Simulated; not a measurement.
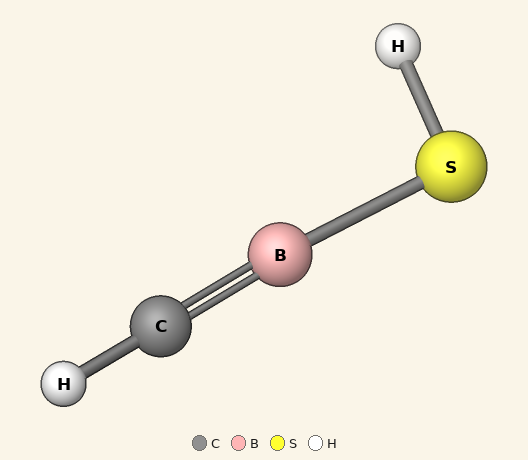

Simulated data, not a measurement (program: the program).

A ball-and-stick model of a molecule.

The species has charge −1 and is a spin singlet.

Q: Count the atoms of each element.

A: CH2BS(-), 5 atoms: 1 carbon, 2 hydrogen, 1 boron and 1 sulfur.

Q: How many bonds of each kind are drawn?

A: 1 C–B, 1 B–S, 1 C–H, 1 S–H.

The PBE0-D4/def2-TZVPD relaxation behind this (5 atoms in its input) took 12 s on 2 threads of Arm Neoverse V2. The host was shared, so the time is rough. The program was a development build.
